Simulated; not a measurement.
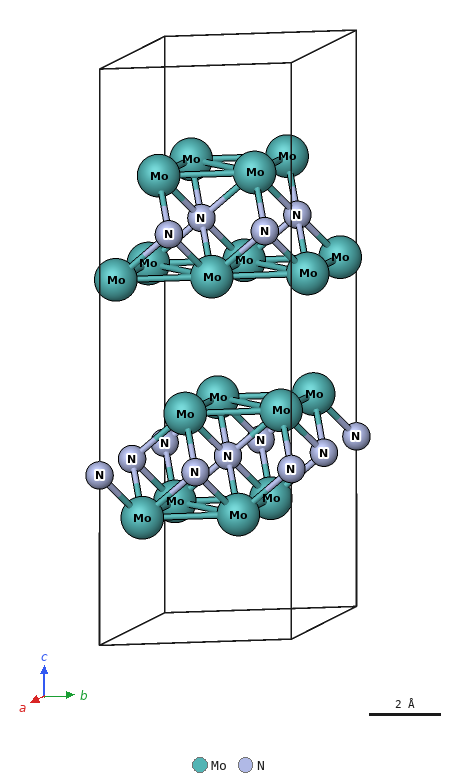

Figure 1. The input geometry (ball-and-stick view of the 2 × 2 repeat of the cell, with the vacuum cut short, seen slightly off an axis). Near neighbours in the crystal (not all of them lie inside the picture): Mo has 6 Mo at 2.77 Å and 3 N at 2.13 Å; N has 6 Mo at 2.13 Å.

# Run report: Mo2N, single-point calculation

The run: single-point calculation of Mo2N (slab, 6 atoms in the cell). Method and program: DFT PBE+D3(BJ), scalar-relativistic, plane waves, PAW, PAW set soft_1, no spin polarisation.

Figures and captions count atoms from 1; the log counts them from 0 in places.

The program's output:
```
Engine: dft, x86_64-unknown-linux-gnu
Pseudopotentials: kind: paw
Pseudopotential: Mo, paw, valence charge 14, recommended cutoff 420 eV (normal), [file]
Pseudopotential: N, paw, valence charge 5, recommended cutoff 420 eV (normal), [file]
Functional definition: PBE
  parameter kappa = 0.804
  parameter beta = 0.06672455060314922
  exchange = pbe_x(kappa = kappa, mu = beta*pi^2/3)
  correlation = pbe_c(beta = beta)
Crystal: 6 atoms, lattice volume = 153.961 Å³
Basis set: ecut = 420 eV, 3017 PW (Γ), exchange–correlation on 40×40×320 points (8 copies of the dense FFT grid, shifted against one another)
Bands: 40, of which v1, the nominal top of the filled ones, is band 33 counted from 1 (32 counted from 0)
Symmetry: 2 space group operations
k-points: 43 of 144 (time reversal used)
Non-local potential: Mo, projectors of the file, l = 0: 3, l = 1: 2, l = 2: 2, l = 3: 1
Non-local potential: N, projectors of the file, l = 0: 2, l = 1: 2, l = 2: 1
PAW form: soft (Blöchl's): semilocal exchange-correlation on the pseudo side does not see the compensation charge
PAW one-centre angular grid: Mo, 590 points (default); XC on 64 Gauss nodes
PAW one-centre angular grid: N, 110 points (default); XC on 64 Gauss nodes
Initial density: superposition of atomic densities (neutral atoms: chi_scale 0, normalization atom)
Initial wavefunctions: pseudopotential atomic-orbital guess
Functional: x = pbe(κ = 0.804, μ = 0.2195149727645171), c = pbe(β = 0.06672455060314922)
SCF iter   1: F=—  HF=-20597.949085 eV  |F-HF|=—  |Δ(HF+E_count)|=         —  Δρ=1.23e-1  dr2=3.12e1  ethr=3.10e-3  p=-0.000 e·Å  D=-3.84e-7 V/Å  ΔV_dip=0.00 eV  dr2_dipole=3.32e-8  V_vac-E_F(+/−)=5.83/5.83 eV  ⟨swp⟩=7.8  Hψ=8443  notcnv=0
efield: sawtooth ramp at fractional position 0.8828 (placed from the atoms, in the widest stretch of the axis that holds none; the zero of the levels goes with the place), width 0.0400; the density the first Hamiltonian is built on has a dipole p = -0.000 e·Å; the dipole correction subtracts the counter field D = -3.84e-7 V/Å, which shifts the + side's vacuum level by +0.00 eV against the − side's; the planar-averaged density in the ramp window peaks in size at 1.8e-6 e/Å³
preconditioner: auto → LDOS  [metal: Δε(μ)=0.025 eV  Ē_g=7.848 eV  σ=0.100 eV  W_gap=0.14  n_scr=16 (ndim 8)  ℏωp=17.4 eV  f_vac=0.410  D(μ)=3.84/eV (n_scr^D=14)  β→1.0]
SCF iter   2: F=—  HF=-20593.087513 eV  |F-HF|=—  |Δ(HF+E_count)|=    4.86e0  Δρ=8.85e-2  dr2=2.86e1  ethr=3.10e-3  p=0.001 e·Å  D=6.61e-4 V/Å  ΔV_dip=-0.02 eV  dr2_dipole=3.56e-6  V_vac-E_F(+/−)=5.91/5.92 eV  ⟨swp⟩=4.0  Hψ=4772  notcnv=0  defer=99
SCF iter   3: F=—  HF=-20590.687329 eV  |F-HF|=—  |Δ(HF+E_count)|=    2.40e0  Δρ=1.45e-2  dr2=9.97e-1  ethr=3.10e-3  p=-0.000 e·Å  D=-3.54e-4 V/Å  ΔV_dip=0.01 eV  dr2_dipole=3.08e-4  V_vac-E_F(+/−)=5.46/5.46 eV  ⟨swp⟩=3.3  Hψ=3867  notcnv=0  defer=75
SCF iter   4: F=—  HF=-20590.635683 eV  |F-HF|=—  |Δ(HF+E_count)|=   5.16e-2  Δρ=6.82e-3  dr2=1.45e-1  ethr=1.51e-3  p=-0.000 e·Å  D=-5.48e-4 V/Å  ΔV_dip=0.01 eV  dr2_dipole=9.37e-4  V_vac-E_F(+/−)=5.27/5.25 eV  ⟨swp⟩=2.4  Hψ=3068  notcnv=0  defer=77
SCF iter   5: F=—  HF=-20590.611178 eV  |F-HF|=—  |Δ(HF+E_count)|=   2.45e-2  Δρ=2.12e-3  dr2=2.16e-2  ethr=2.19e-4  p=-0.000 e·Å  D=-4.21e-4 V/Å  ΔV_dip=0.01 eV  dr2_dipole=1.10e-4  V_vac-E_F(+/−)=5.22/5.21 eV  ⟨swp⟩=2.9  Hψ=3055  notcnv=0  defer=77
SCF iter   6: F=—  HF=-20590.609751 eV  |F-HF|=—  |Δ(HF+E_count)|=   1.43e-3  Δρ=6.39e-4  dr2=2.60e-3  ethr=3.27e-5  p=-0.000 e·Å  D=-2.28e-4 V/Å  ΔV_dip=0.01 eV  dr2_dipole=1.93e-5  V_vac-E_F(+/−)=5.18/5.17 eV  ⟨swp⟩=2.4  Hψ=2342  notcnv=0  defer=77
SCF iter   7: F=—  HF=-20590.609785 eV  |F-HF|=—  |Δ(HF+E_count)|=   3.41e-5  Δρ=2.12e-4  dr2=3.11e-4  ethr=3.95e-6  p=-0.000 e·Å  D=-8.93e-5 V/Å  ΔV_dip=0.00 eV  dr2_dipole=1.03e-7  V_vac-E_F(+/−)=5.15/5.15 eV  ⟨swp⟩=2.3  Hψ=2602  notcnv=0  defer=77
SCF iter   8: F=—  HF=-20590.609785 eV  |F-HF|=—  |Δ(HF+E_count)|=   5.20e-8  Δρ=6.16e-5  dr2=1.09e-5  ethr=4.71e-7  p=-0.000 e·Å  D=-5.19e-5 V/Å  ΔV_dip=0.00 eV  dr2_dipole=9.58e-10  V_vac-E_F(+/−)=5.15/5.15 eV  ⟨swp⟩=2.0  Hψ=2175  notcnv=0  defer=77
SCF iter   9: F=—  HF=-20590.609776 eV  |F-HF|=—  |Δ(HF+E_count)|=   8.74e-6  Δρ=2.08e-5  dr2=3.58e-6  ethr=1.66e-8  p=-0.000 e·Å  D=-2.41e-5 V/Å  ΔV_dip=0.00 eV  dr2_dipole=1.92e-10  V_vac-E_F(+/−)=5.15/5.15 eV  ⟨swp⟩=2.3  Hψ=2656  notcnv=0  defer=77
SCF iter  10: F=—  HF=-20590.609776 eV  |F-HF|=—  |Δ(HF+E_count)|=   6.14e-8  Δρ=5.78e-6  dr2=1.29e-7  ethr=5.43e-9  p=-0.000 e·Å  D=-8.24e-6 V/Å  ΔV_dip=0.00 eV  dr2_dipole=2.91e-10  V_vac-E_F(+/−)=5.14/5.14 eV  ⟨swp⟩=2.0  Hψ=2131  notcnv=0  defer=77
SCF iter  11: F=-20590.609776 eV  HF=-20590.609776 eV  |F-HF|=5.77e-9  |Δ(HF+E_count)|=   2.01e-9  Δρ=1.71e-6  dr2=9.71e-9  ethr=1.52e-10  p=-0.000 e·Å  D=-2.15e-6 V/Å  ΔV_dip=0.00 eV  dr2_dipole=4.08e-11  V_vac-E_F(+/−)=5.14/5.14 eV  ⟨swp⟩=20.2  Hψ=16090  notcnv=0
SCF 1 converged in 11 iterations: F = -20590.609776 eV  dr2 = 9.71e-9
  greatest PAW one-centre occupation: 0.999 electrons in one spin orbital (limit 2), on the Mo atom at site 3 (counted from 0), in its partial waves of l = 0
```

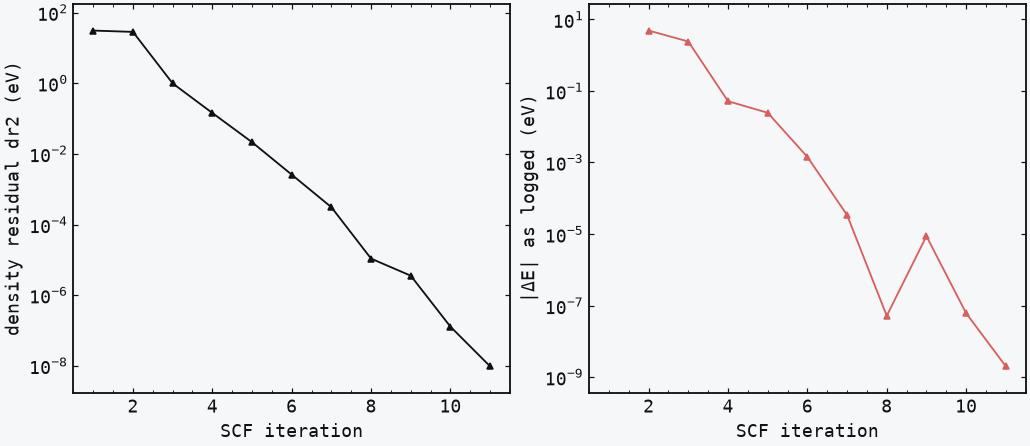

Figure 2. Convergence of the self-consistent field: density residual dr2 and size of the energy change against the SCF iteration. The residual falls at every step.

```
WARN: The output density's exchange-correlation potential varies sharply where the density is thin. Do not read a vacuum level from v_tot or v_xc, or from such a field of the output density. On a cell that repeats whose density bears no net charge and no dipole along the vacuum's axis use v_es (v_loc + v_h of the components); under efield.dipole_correction with no amplitude use v_es + v_field, which holds any external_charges[].barrier, or the levels of the report's work_function block, which leave it out; under a non-zero efield.amplitude the vacuum is tilted and has no level; on a cell that repeats and bears such a dipole with no correction it is tilted too, and efield.dipole_correction with no amplitude gives each side of its ramp a level where efield: is served; in a cell that repeats whose density bears a net charge (total_charge, or a fill off its count) it is curved and has none; of a slab under crystal.periodic whose density bears no net charge use v_es, which has a level on each side, short of where the two are joined; of another it falls or rises all the way out and has none; of a slab beside external_charges read slab_vacuum_level instead, which it has where they leave it neutral. The grid or the basis barely resolves most such structure, and the values can differ between equally converged runs; as a rule a tighter scf.convergence.dr2_threshold does not remove it. Where the density itself ripples (under the LDA too) a higher basis.ecutwfc lessens it. The files hold the spikes' plane waves up to the density's cutoff. Files: v_tot_of_output_density and the like, and their columns of v_z.tsv (output.write_potential); v_xc_of_output_density and the like, and their columns of v_comp_z.tsv (output.write_potential_components). Measured: with its Gaussian average of σ = 0.25 Å subtracted twice, the exchange-correlation potential is over 0.1 eV at 911 of the grid points where the equally averaged density (valence and model cores) is under 1e-3 e/Å³, and 0.766 eV at the most among them, at an averaged density of 3.3e-7 e/Å³. The input density's (outcome.potential() and, of a run that writes arrays, v_tot and v_xc) is over 0.1 eV, so measured, at 9 points of its own thin density, 0.170 eV at the most. See output.write_potential in the manual, Limitations
SCF converged after 11 iterations
Free energy (F): -20590.609776 eV
Harris-Foulkes:  -20590.609776 eV  (|F-HF|=5.77e-9)
Internal energy: -20590.587807 eV  (E = F + TS)
E sigma→0 (E₀):  -20590.598791 eV
Entropy (-TS):   -0.021969 eV (-3.662 meV/atom)
Fermi energy:    7.081732 eV
Dipole field:    D = -0.000012 V/Å  (p = -0.000010 e·Å, saw-weighted, corrected)
Work function:   Φ+ = 5.1440 eV   Φ− = 5.1438 eV
Levels:          The Fermi level and band energies are counted from a zero that moves with the ramp; work functions are not
--- Per-component energies (eV) ---
  E_band       = -1049.394681
  E_kinetic    = 1944.495548
  E_local      = -51949.962651  (includes V_loc(G=0)·N_el)
  E_nonlocal   = 666.304314
  E_hartree    = 24996.423283
  E_xc         = -819.597880
  E_vxc        = -1024.046791  (∫ρ·V_xc dr)
  E_paw        = -13103.503935  (= ΣΔE_a)
  E_vpaw       = -679.031486  (= ΣTr[D̂ρ^β])
  E_aug_tail   = 0.002007  (compensation charges beyond the density's cutoff)
  E_efield     = 0.000000  (sawtooth field / dipole correction)
  E_vefield    = 0.000000  (∫n·V_field dr)
  E_ewald      = 17677.591609
  E_disp       = -2.340102  (pairwise vdW)
  E_smearing   = -0.021969  (= −TS)
  E_closure    = 0.000000  (closes the sum)
  Σ components = -20590.609776   (vs F -20590.609776, Δ=0.00e0)
--- Forces (eV/Å), atoms counted from 1 ---
  atom   1  Mo     0.00000000    -0.05825378     0.81661271
  atom   2  Mo    -0.00000000    -0.00165418     0.06379832
  atom   3  N      0.00000000    -0.02695029     0.00693773
  atom   4  Mo     0.00000000     0.00165418    -0.06379836
  atom   5  Mo    -0.00000000     0.05825412    -0.81661870
  atom   6  N     -0.00000000     0.02695009    -0.00691922
  max |Σ_I F_I| component: 1.25e-5 eV/Å
--- Band table (eV; the first three rows and the last of 43) ---
  k-point 0: bands = ["-54.4469", "-54.4467", "-54.4197", "-54.4196", "-28.8872", "-28.8838", "-28.5609", "-28.5573", "-27.7995", "-27.7994", "-27.7979", "-27.7978", "-27.7874", "-27.7874", "-27.7868", "-27.7867", "-9.8656", "-9.8617", "-0.7333", "-0.7035", "2.5716", "2.5726", "2.5737", "2.5740", "2.9023", "2.9430", "4.6913", "5.9312", "5.9318", "5.9323", "5.9326", "6.1335", "6.1336", "6.4984", "6.5378", "7.5537", "7.5551", "7.5581", "7.5626", "8.1824"]
  k-point 1: bands = ["-54.4338", "-54.4336", "-54.4073", "-54.4073", "-28.8680", "-28.8646", "-28.5507", "-28.5473", "-27.8885", "-27.8885", "-27.8733", "-27.8733", "-27.8197", "-27.8196", "-27.8040", "-27.8039", "-9.7950", "-9.7917", "-0.5480", "-0.5219", "2.1930", "2.2176", "2.5770", "2.5778", "3.1213", "3.1633", "4.7791", "5.3730", "5.3761", "6.1505", "6.1554", "6.1667", "6.1681", "6.5762", "6.5906", "7.2074", "7.3678", "7.4441", "7.4565", "8.1238"]
  k-point 2: bands = ["-54.3977", "-54.3976", "-54.3736", "-54.3735", "-28.8157", "-28.8127", "-28.5236", "-28.5205", "-28.1264", "-28.1263", "-28.1034", "-28.1032", "-27.8769", "-27.8767", "-27.8527", "-27.8526", "-9.6076", "-9.6055", "-0.1250", "-0.1096", "1.3529", "1.3893", "2.5421", "2.5423", "3.5648", "3.6220", "4.7369", "4.8271", "4.9408", "5.7694", "5.9085", "6.4070", "6.7311", "6.8479", "6.8492", "7.0855", "7.3257", "7.5029", "7.5192", "8.4534"]
  k-point 42: bands = ["-54.2455", "-54.2454", "-54.2352", "-54.2351", "-28.8449", "-28.8446", "-28.7890", "-28.7886", "-28.5220", "-28.5199", "-28.4418", "-28.4397", "-28.3378", "-28.3377", "-28.3068", "-28.3066", "-8.8558", "-8.8554", "-0.3961", "-0.3931", "0.2723", "0.2811", "0.8417", "0.8538", "4.9276", "4.9295", "4.9750", "4.9848", "5.4248", "5.5930", "5.8211", "5.9953", "6.9268", "7.1942", "8.1250", "8.4641", "8.7343", "8.9177", "9.8453", "9.9105"]
```

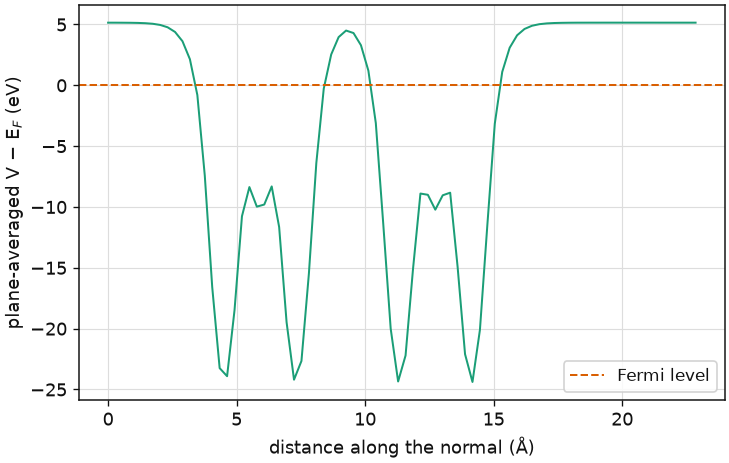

Figure 3. Plane average of the electrostatic potential energy of an electron across the cell, from the Fermi level. The vacuum level lies 5.14 eV above the Fermi level.

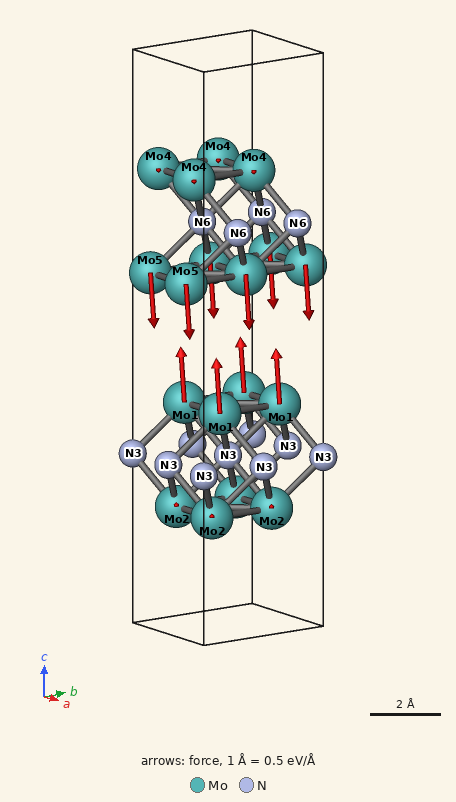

Figure 4. Forces on the atoms as red arrows (ball-and-stick view of the 2 × 2 repeat of the cell, with the vacuum cut short, seen slightly off an axis; atoms are numbered from 1 in the order of the input); the smallest are left out. The largest act on Mo1, Mo5 (0.82 eV/Å). The geometry is not a stationary point of this energy.

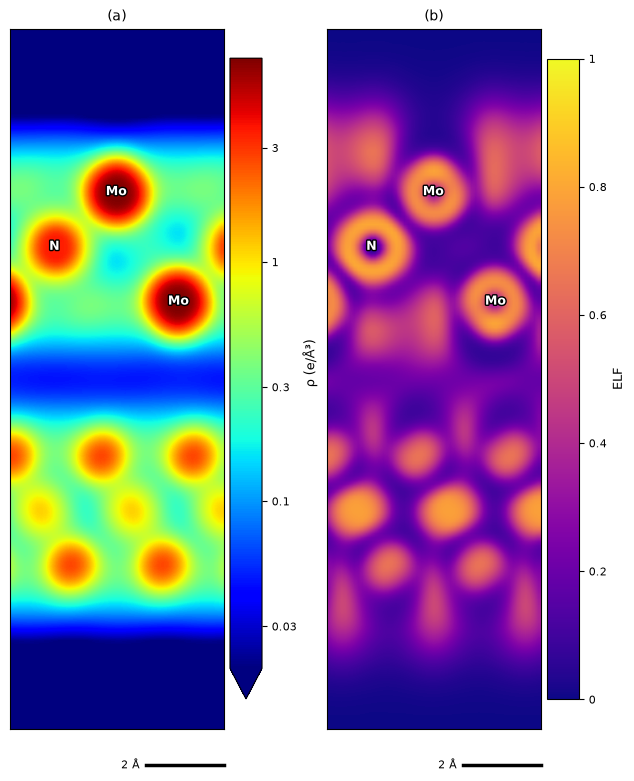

Figure 5. (a) valence pseudo-density; (b) ELF on the (110) plane of the calculation cell, a cut from vacuum to vacuum. Mo–N (2.13 Å): ρ at the midpoint is about 0.67 e/Å³; the ELF peaks at about 0.80 in the valence shell of N, 0.6 Å from its nucleus, and drops to about 0.20 between the two atoms (a polar contact without a shared pair, in a metal). The density dies away to nearly zero in the vacuum. The strong features right at Mo lie inside the PAW spheres (semicore, d or f shells) and say nothing about bonding. In a PAW calculation such maps are meaningful between the atoms, not at the nuclei.

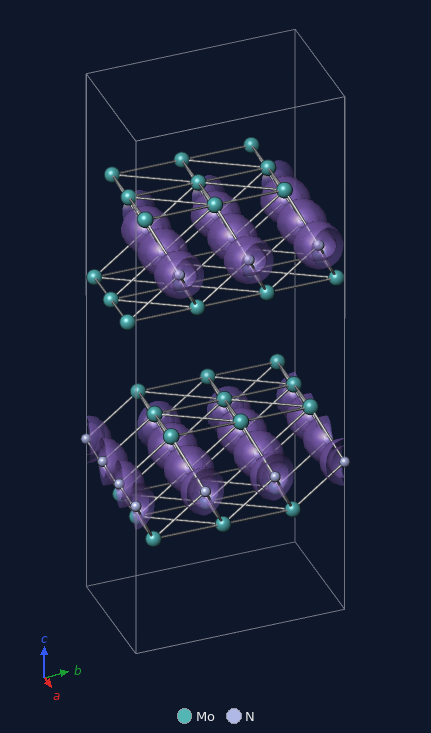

Figure 6. Isosurface of the ELF at 0.75 (purple), seen slightly off an axis. Only the valence region is drawn (cores and ρ < 0.01 e/Å³ removed). Sticks mark near contacts. Counts are for one cell; the picture repeats the cell along the surface. Along the contacts the grid gives the following. Mo–N (2.13 Å): the ELF peaks at about 0.80 in the valence shell of N, 0.6 Å from its nucleus, and drops to about 0.20 between the two atoms (a polar contact without a shared pair, in a metal). Mo–Mo (2.77 Å): the ELF is about 0.30 at the midpoint; no shared electron pair.

This output came from the following input.

Input:
```yaml
crystal:
  lattice:
    - [2.7716718096, 0.0, 0.0]
    - [-1.3858359048, 2.4003381981, 0.0]
    - [0.0, 0.0, 23.141747212]
  atoms:
    - { symbol: Mo, position: [0.3333333333, 0.6666666667, 0.3163492168] }
    - { symbol: Mo, position: [0.6666666667, 0.3333333333, 0.1944537704] }
    - { symbol: "N", position: [0.0, 0.0, 0.2554014936] }
    - { symbol: Mo, position: [0.1666666667, 1.3333333333, 0.6110924591] }
    - { symbol: Mo, position: [0.5, 1.0, 0.4891970128] }
    - { symbol: "N", position: [-0.1666666667, 0.6666666667, 0.5501447359] }
basis:
  ecutwfc: 420
kpoints:
  mp_grid: { grid: [12, 12, 1] }
hamiltonian:
  xc: pbe
  pseudopotentials: { kind: paw, paw: { folder: soft_1 } }
  dispersion: d3bj
scf:
  occupations: { method: gaussian, width: 0.1 }
output:
  forces: true
  eigenvalues: true
  write_density: true
  write_potential: true
  elf: true
  volumetric_format: npy
efield:
  axis: 3
  dipole_correction: true
  ramp_width: 0.04
```

Run as:
```bash
dft run input.yaml --threads 2 --pin off --max-ram 6144MiB --backend cpu --events-out ev --progress --plain --runs-dir out
```

Key numbers:

| quantity | value |
| --- | --- |
| outcome | converged |
| electrons treated | 66 |
| free energy | −20590.6098 eV |
| work function, top face | 5.14 eV |
| work function, bottom face | 5.14 eV |
| Fermi energy | 7.082 eV |
| gap on the k-point mesh | none (metallic) |
| work function (upper face) | 5.14 eV |
| largest force (length of the vector) | 0.819 eV/Å |
| hardware | 2 threads of Intel Xeon (Granite Rapids), 32 GiB of memory available, shared host |
| wall time | 9.6 s (CPU time 19 s) |
| peak memory | 0.54 GiB |

Remarks:

Warnings of the run: the exchange-correlation potential is rough where the density is thin.
